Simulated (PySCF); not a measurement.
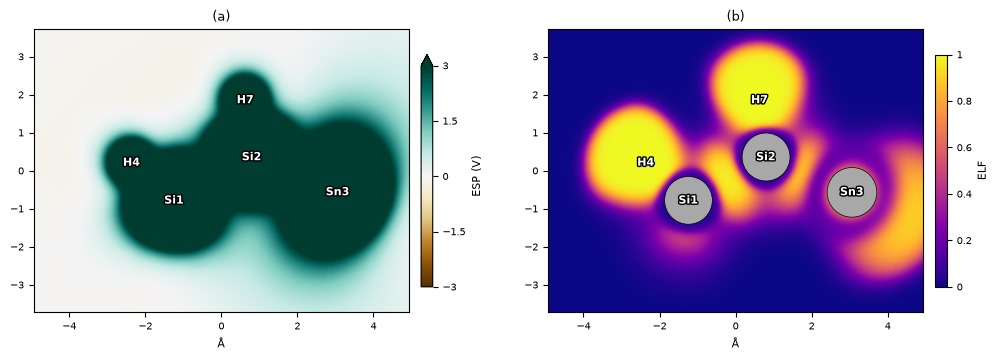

*H4Si2Sn. (a) electrostatic potential; (b) electron localisation function on the plane of atoms Sn3, Si2 and H7. Grey discs cover the atomic cores in the ELF map.*

Geometry: PBE0-D3(BJ)/def2-SVP; core potentials replace the inner electrons of Sn.

Level of theory: PySCF 2.14.0, Gaussian-basis quantum chemistry of an isolated molecule with PySCF, energy and nuclear gradient, functional PBE0.

```xyz
7

Si   -0.7222   -0.3370    1.2251
Si   -1.6788   -2.2582    0.2989
Sn   -3.6908   -3.4472    1.0093
H     0.4997    0.0383    0.4481
H    -0.3305   -0.5607    2.6520
H    -1.6799    0.8126    1.1937
H    -0.9055   -2.7757   -0.8792
```

### Read the bonding off the picture.

Atoms in the plane: Si, Sn and H.
Si–Si (2.34 Å): the ELF peaks at about 1 between the atoms, as expected for a shared electron pair.
Si–Sn (2.44 Å): the ELF peaks at about 0.85 between the atoms, as expected for a covalent bond.
Si–H (1.50 Å): the ELF climbs to about 1 towards the hydrogen, as it does in any bond to H.
The potential has no marked negative region in this plane.

Cost: the PySCF run behind this (7 atoms in its input) needed 16 s on 2 threads of Intel Xeon 6975P-C (Granite Rapids). The host was shared, so the time is rough.
